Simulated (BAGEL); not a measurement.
**A workflow on singlet [Si3H7]+**

We compute a single-point energy (singlet [Si3H7]+, HF/6-31G*), then a single-point energy (doublet Si3H7, NEVPT2(3,3)/6-31G*), then the energy (doublet Si3H7, CASPT2(3,3)/6-31G*) of H7Si3. 

The results are computed with BAGEL 1.2.2.

## (1) The molecule

[Si3H7]+: 10 atoms, total charge +1, spin state singlet. SMILES of the parent species: `[SiH3][SiH][SiH3]`. One bond was lengthened or shortened from a relaxed shape. That shape belongs to the parent species and isn't relaxed for this state.

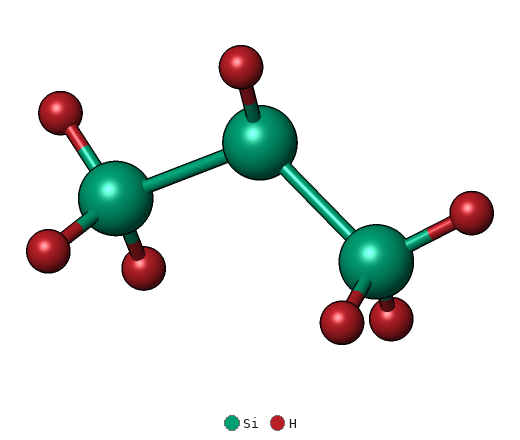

The structure, seen from a chosen angle (silicon teal, hydrogen red).

## (2) A single-point energy at HF/6-31G(d) (density fitting with svp-jkfit, spherical functions) (run 1)

input.json reads:

```json
{ "bagel": [

{
  "title": "molecule",
  "basis": "6-31gs.json",
  "df_basis": "svp-jkfit",
  "angstrom": "true",
  "geometry": [
    { "atom": "Si", "xyz": [   -1.503681,    0.727966,   -1.160418 ] },
    { "atom": "Si", "xyz": [    0.542619,   -0.258534,   -0.670818 ] },
    { "atom": "Si", "xyz": [    0.823619,   -1.130234,    1.464882 ] },
    { "atom": "H", "xyz": [   -2.588681,   -0.192134,   -0.728318 ] },
    { "atom": "H", "xyz": [   -1.620481,    0.962866,   -2.624218 ] },
    { "atom": "H", "xyz": [   -1.682281,    2.030966,   -0.460118 ] },
    { "atom": "H", "xyz": [    1.709019,    0.545266,   -1.135818 ] },
    { "atom": "H", "xyz": [   -0.178100,   -1.849500,    1.741300 ] },
    { "atom": "H", "xyz": [    0.938219,   -0.062834,    2.498082 ] },
    { "atom": "H", "xyz": [    2.051719,   -1.967234,    1.517582 ] }
  ]
},
{
  "title": "hf",
  "charge": 1
},
{
  "title": "print",
  "file": "orbitals.molden",
  "orbitals": "true"
}

]}
```

The basis set 6-31G* is read from a file made from the Basis Set Exchange's data (not shown).

On the command line:

```sh
$ BAGEL_NUM_THREADS=1 BAGEL input.json > input.out
```

The log of the run:

```text
* using 1 threads per process

  ===============================================================
  ===============================================================

  *** Geometry ***

  { "atom" : "Si", "xyz" : [     -2.841545,      1.375656,     -2.192872 ] },
  { "atom" : "Si", "xyz" : [      1.025401,     -0.488558,     -1.267662 ] },
  { "atom" : "Si", "xyz" : [      1.556414,     -2.135833,      2.768226 ] },
  { "atom" : "H", "xyz" : [     -4.891898,     -0.363081,     -1.376322 ] },
  { "atom" : "H", "xyz" : [     -3.062265,      1.819553,     -4.959053 ] },
  { "atom" : "H", "xyz" : [     -3.179050,      3.837970,     -0.869497 ] },
  { "atom" : "H", "xyz" : [      3.229578,      1.030403,     -2.146385 ] },
  { "atom" : "H", "xyz" : [     -0.336560,     -3.495048,      3.290580 ] },
  { "atom" : "H", "xyz" : [      1.772977,     -0.118739,      4.720691 ] },
  { "atom" : "H", "xyz" : [      3.877187,     -3.717533,      2.867814 ] },

  Number of auxiliary basis functions:      510

  Since a DF basis is specified, we compute 2- and 3-index integrals:
    o Being stored without compression. Storage requirement is 0.019 GB

  Number of basis functions:       68
  Number of electrons      :       49

    * METHOD: MOLECULE                             0.26

  *** RHF ***

  === Nuclear Repulsion ===
   182.7443752305

      * DIIS with orbital gradients will be used.

  === RHF iteration (6-31gs.json) ===
      0       -870.36602251          0.01126398           0.07
      1       -870.46475014          0.00361677           0.06
      2       -870.47208570          0.00098264           0.06
      3       -870.47289922          0.00016253           0.06
      4       -870.47292641          0.00003553           0.06
      5       -870.47292781          0.00000891           0.06
      6       -870.47292791          0.00000264           0.06
      7       -870.47292792          0.00000122           0.06
      8       -870.47292792          0.00000045           0.06
      9       -870.47292792          0.00000012           0.06
     10       -870.47292792          0.00000005           0.06
     11       -870.47292792          0.00000002           0.06
     12       -870.47292792          0.00000000           0.07
    * SCF iteration converged.

    * Permanent dipole moment:
           (   -0.538735,     0.201262,     0.610924) a.u.

    * METHOD: HF                                   0.97

    * METHOD: PRINT                                0.01

  ===============================================================
```

Run time: 1.4 s. Hardware: 1 thread of Arm Neoverse V2, shared host; peak memory 0.11 GiB.

## (3) Doublet neutral Si3H7: a single-point energy at NEVPT2(3,3)/6-31G(d) (density fitting with svp-jkfit, spherical functions) (run 2)

calc.json reads:

```json
{ "bagel" : [

{
  "title" : "molecule",
  "basis" : "6-31gs.json",
  "df_basis" : "svp-jkfit",
  "angstrom" : "true",
  "geometry" : [
    { "atom" : "Si", "xyz" : [      -1.503681,       0.727966,      -1.160418 ] },
    { "atom" : "Si", "xyz" : [       0.542619,      -0.258534,      -0.670818 ] },
    { "atom" : "Si", "xyz" : [       0.823619,      -1.130234,       1.464882 ] },
    { "atom" : "H", "xyz" : [      -2.588681,      -0.192134,      -0.728318 ] },
    { "atom" : "H", "xyz" : [      -1.620481,       0.962866,      -2.624218 ] },
    { "atom" : "H", "xyz" : [      -1.682281,       2.030966,      -0.460118 ] },
    { "atom" : "H", "xyz" : [       1.709019,       0.545266,      -1.135818 ] },
    { "atom" : "H", "xyz" : [      -0.178100,      -1.849500,       1.741300 ] },
    { "atom" : "H", "xyz" : [       0.938219,      -0.062834,       2.498082 ] },
    { "atom" : "H", "xyz" : [       2.051719,      -1.967234,       1.517582 ] }
  ]
},

{ "title" : "hf", "charge" : 1 },

{ "title" : "casscf", "nstate" : 1, "nact" : 3, "nclosed" : 23, "nspin" : 1, "active" : [19, 25, 32], "maxiter" : 200, "natocc" : "true" },

{
  "title" : "nevpt2",
  "nstate" : 1,
  "nact" : 3,
  "nclosed" : 23,
  "nspin" : 1,
  "active" : [19, 25, 32],
  "maxiter" : 200,
  "natocc" : "true",
  "ncore" : 15
},

{ "title" : "print", "file" : "orbitals.molden", "orbitals" : "true" }

]}
```

The basis set 6-31G* is read from a file made from the Basis Set Exchange's data (not shown).

On the command line:

```sh
$ BAGEL_NUM_THREADS=1 BAGEL calc.json > calc.out
```

The log of the run:

```text
* using 1 threads per process

  ===============================================================
  ===============================================================

  *** Geometry ***

  { "atom" : "Si", "xyz" : [     -2.841545,      1.375656,     -2.192872 ] },
  { "atom" : "Si", "xyz" : [      1.025401,     -0.488558,     -1.267662 ] },
  { "atom" : "Si", "xyz" : [      1.556414,     -2.135833,      2.768226 ] },
[... 6 lines of this table left out ...]
  { "atom" : "H", "xyz" : [      3.877187,     -3.717533,      2.867814 ] },

  Number of auxiliary basis functions:      510

  Since a DF basis is specified, we compute 2- and 3-index integrals:
    o Being stored without compression. Storage requirement is 0.019 GB

  Number of basis functions:       68
  Number of electrons      :       49

    * METHOD: MOLECULE                             0.25

  *** RHF ***

  === Nuclear Repulsion ===
   182.7443752305

      * DIIS with orbital gradients will be used.

  === RHF iteration (6-31gs.json) ===
      0       -870.36602251          0.01126398           0.06
      1       -870.46475014          0.00361677           0.06
      2       -870.47208570          0.00098264           0.06
[... 9 lines of this table left out ...]
     12       -870.47292792          0.00000000           0.06
    * SCF iteration converged.

    * Permanent dipole moment:
           (   -0.538735,     0.201262,     0.610924) a.u.

    * METHOD: HF                                   0.98

  ---------------------------
      CASSCF calculation
  ---------------------------

    ==== Active orbitals : =====
         Orbital 19
         Orbital 25
         Orbital 32
    ============================

    * nstate   :      1
    * nclosed  :     23
    * nact     :      3
    * nvirt    :     42
  === CASSCF iteration (6-31gs.json) ===

    * Using the second-order algorithm

      0  0      -870.71508548     1.30e-02      0.03

      1  0      -870.74687957     6.55e-04      0.33
[... 27 lines of this table left out ...]
     15  0      -870.75779636     6.10e-09      0.29

    * Second-order optimization converged. *

     guess   0:   closed 1..                  open .1.

  === FCI iteration ===

      0  0      -870.74672884     4.92e-02      0.00
      1  0      -870.75777556     1.60e-03      0.00
      2  0      -870.75779634     4.32e-05      0.00
[... 4 lines of this table left out ...]
      7  0 *    -870.75779636     1.37e-15      0.00

     * ci vector, state   0, <S^2> = 0.7500
       2a.    -0.9972019992
       .a2    -0.0747016365

    * METHOD: CASSCF                               5.18

    * freezing 15 orbitals

  === DF-NEVPT2 calculation ===

    * 3-index integral transformation done
    * assembly done

      NEVPT2 correlation energy:   -0.2123784501      0.06

          (+0)     -0.1642880561
          (+0)'    -0.0064335588
          (+1)     -0.0076642862
          (+1)'    -0.0000340383
          (+2)     -0.0001375337
          (-1)     -0.0287593302
          (-1)'    -0.0000711126
          (-2)     -0.0049905343

      NEVPT2 total energy:       -870.9701748070

    * METHOD: NEVPT2                               0.18

    * METHOD: PRINT                                0.01

  ===============================================================
```

It took 6.9 s on 1 thread of Arm Neoverse V2, shared host; peak memory 0.14 GiB.

## (4) Doublet neutral Si3H7: the energy at CASPT2(3,3)/6-31G(d) (density fitting with svp-jkfit, spherical functions) (run 3)

input.json reads:

```json
{ "bagel" : [

{
  "title" : "molecule",
  "basis" : "6-31gs.json",
  "df_basis" : "svp-jkfit",
  "angstrom" : true,
  "geometry" : [
    { "atom" : "Si", "xyz" : [      -1.503681,       0.727966,      -1.160418 ] },
    { "atom" : "Si", "xyz" : [       0.542619,      -0.258534,      -0.670818 ] },
    { "atom" : "Si", "xyz" : [       0.823619,      -1.130234,       1.464882 ] },
    { "atom" : "H", "xyz" : [      -2.588681,      -0.192134,      -0.728318 ] },
    { "atom" : "H", "xyz" : [      -1.620481,       0.962866,      -2.624218 ] },
    { "atom" : "H", "xyz" : [      -1.682281,       2.030966,      -0.460118 ] },
    { "atom" : "H", "xyz" : [       1.709019,       0.545266,      -1.135818 ] },
    { "atom" : "H", "xyz" : [      -0.178100,      -1.849500,       1.741300 ] },
    { "atom" : "H", "xyz" : [       0.938219,      -0.062834,       2.498082 ] },
    { "atom" : "H", "xyz" : [       2.051719,      -1.967234,       1.517582 ] }
  ]
},

{ "title" : "hf", "charge" : 1 },

{ "title" : "casscf", "nstate" : 1, "nact" : 3, "nclosed" : 23, "nspin" : 1, "active" : [19, 25, 32], "maxiter" : 200, "natocc" : true },

{ "title" : "print", "file" : "orbitals.molden", "orbitals" : true },

{ "title" : "smith", "method" : "caspt2", "ms" : true, "xms" : true, "sssr" : true, "shift" : 0.2, "shift_imag" : true, "ncore" : 15 }

]}
```

The basis set 6-31G* is read from a file made from the Basis Set Exchange's data (not shown).

On the command line:

```sh
$ BAGEL_NUM_THREADS=1 BAGEL input.json > input.out
```

The log of the run:

```text
* using 1 threads per process

  ===============================================================
  ===============================================================

  *** Geometry ***

  { "atom" : "Si", "xyz" : [     -2.841545,      1.375656,     -2.192872 ] },
  { "atom" : "Si", "xyz" : [      1.025401,     -0.488558,     -1.267662 ] },
  { "atom" : "Si", "xyz" : [      1.556414,     -2.135833,      2.768226 ] },
[... 6 lines of this table left out ...]
  { "atom" : "H", "xyz" : [      3.877187,     -3.717533,      2.867814 ] },

  Number of auxiliary basis functions:      510

  Since a DF basis is specified, we compute 2- and 3-index integrals:
    o Being stored without compression. Storage requirement is 0.019 GB

  Number of basis functions:       68
  Number of electrons      :       49

    * METHOD: MOLECULE                             0.25

  *** RHF ***

  === Nuclear Repulsion ===
   182.7443752305

      * DIIS with orbital gradients will be used.

[... 6 lines left out ...]
    * SCF iteration converged.
[... 1 line left out ...]
    * Permanent dipole moment:
[... 28 lines left out ...]
    * Second-order optimization converged. *
[... 11 lines left out ...]
     * ci vector, state   0, <S^2> = 0.7500
[... 16 lines left out ...]
    * Zeroth order energy : state  0       -1.2604002786
[... 4 lines left out ...]
       #      aibj      arbs      arbi      airj      risj      airs      arst      rist         Etot      error   time
[... 2 lines left out ...]
       0  -0.16337  -0.00629  -0.03088  -0.00895  -0.00022  -0.00654  -0.00008  -0.00005   -0.2163723  0.0018203   0.03
       1  -0.16369  -0.00636  -0.03104  -0.00920  -0.00027  -0.00676  -0.00009  -0.00005   -0.2174539  0.0005037   0.02
       2  -0.16371  -0.00636  -0.03106  -0.00922  -0.00027  -0.00677  -0.00009  -0.00006   -0.2175312  0.0001476   0.02
       3  -0.16371  -0.00636  -0.03107  -0.00922  -0.00027  -0.00677  -0.00009  -0.00005   -0.2175366  0.0000417   0.02
       4  -0.16371  -0.00636  -0.03107  -0.00922  -0.00027  -0.00677  -0.00009  -0.00005   -0.2175371  0.0000113   0.03
       5  -0.16371  -0.00636  -0.03107  -0.00922  -0.00027  -0.00677  -0.00009  -0.00005   -0.2175371  0.0000027   0.03
       6  -0.16371  -0.00636  -0.03107  -0.00922  -0.00027  -0.00677  -0.00009  -0.00005   -0.2175371  0.0000008   0.03

      ------------------------------------------------------------------------------------------------------------------

    * CASPT2 energy : state  0     -870.9778980424
        w/o shift correction       -870.9753334982
        reference weight              0.8995724556

    * METHOD: SMITH                                0.32

  ===============================================================
```

Run time: 6.9 s. Hardware: 1 thread of Arm Neoverse V2, shared host; peak memory 0.15 GiB.

## (5) What came out

| quantity | value |
| --- | --- |
| run 1, HF/6-31G*: total energy | -870.47293 Eh |
| run 1, HF/6-31G*: HOMO energy | -16.34 eV |
| run 1, HF/6-31G*: LUMO energy | -6.57 eV |
| run 1, HF/6-31G*: HOMO–LUMO gap | 9.78 eV |
| doublet neutral Si3H7, run 2: total energy | -870.97017 Eh |
| doublet neutral Si3H7, run 3: total energy | -870.97790 Eh |
